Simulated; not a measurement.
# States layer by layer in three layers of 1T-HfS₂

The density of states of three layers of 1T-HfS₂, projected onto the atoms of each layer (PBE-D3(BJ), 24 × 24 k-points in the plane). Symbols along the top name the layers, the dashed line is the valence edge. The brightest or darkest 1 % of values share one colour.

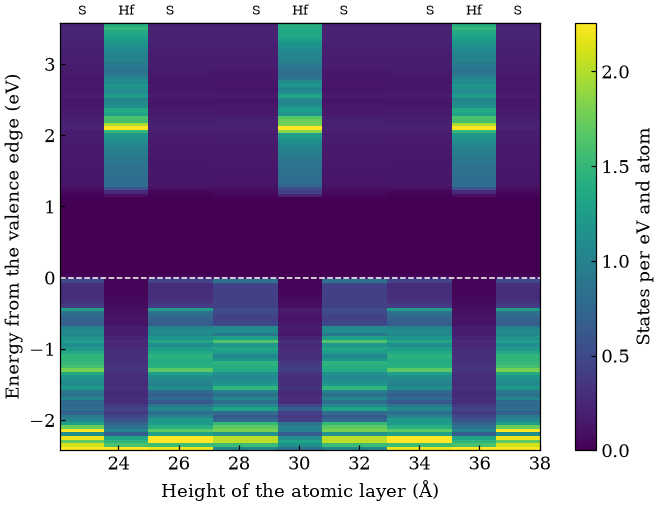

On this mesh of k-points the gap is 1.09 eV, and no layer has states in it. In the top 1 eV of the valence band six of the S layers have the most states per atom (0.65 per eV), in the lowest 1 eV of the conduction band the Hf layers at 24.3, 30.0 and 35.8 Å (0.82). Spin–orbit coupling is left out.

Unless a measurement is named, the values are calculated.

Cost of the run (SCF, bands and DOS, PBE-D3(BJ), HfS2, 9 atoms, k-mesh 24×24×1, cutoff 420 eV): 3.8 min of wall time on 4 threads of Arm Neoverse V1, shared host.
